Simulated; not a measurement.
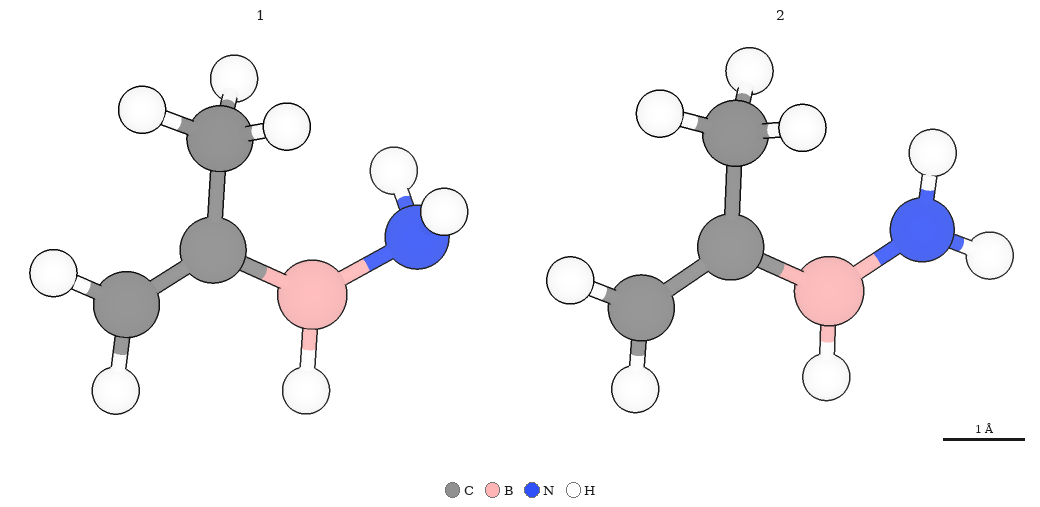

Two geometries of C3H8BN, drawn at one scale. One is the start of a relaxation, the other its converged end. A ball-and-stick model, seen at a tilt.

The calculation used RKS B3LYP-D4/STO-3G. Set-up: no spin polarisation; force threshold 0.02 eV/Å; at most 40 steps.

Which of the two is the end point?

Structure 2 is the relaxed one. The run prepares the start of a later molecular dynamics calculation, from a guessed geometry. The energy falls by 223.2 kJ/mol in 13 accepted moves (15 points after the start). Largest force component: 5.3 eV/Å at the start, 0.0099 eV/Å at the end. The line search rejected the trial steps at points 9, 12 of the run, counted from 0. The largest move after the best rigid fit is that of an H atom, 1.41 Å. Largest moves by element: H 1.41 Å, N 0.21 Å, C 0.16 Å, B 0.06 Å. Among the contacts that change: B–N 1.497 → 1.389 Å, B–H 1.244 → 1.172 Å, C–C 1.474 → 1.543 Å, C–H 1.168 → 1.100 Å. Bond angles that change, for instance: B–N–H 102.4° → 123.9°, B–N–H 106.4° → 124.0°, C–B–N 125.9° → 121.0°. The run took 52 s on 1 thread of Arm Neoverse N1, with other jobs on the host, peak memory 0.13 GiB.

Limits of the set-up: STO-3G is a minimal basis, so the numbers are rough.
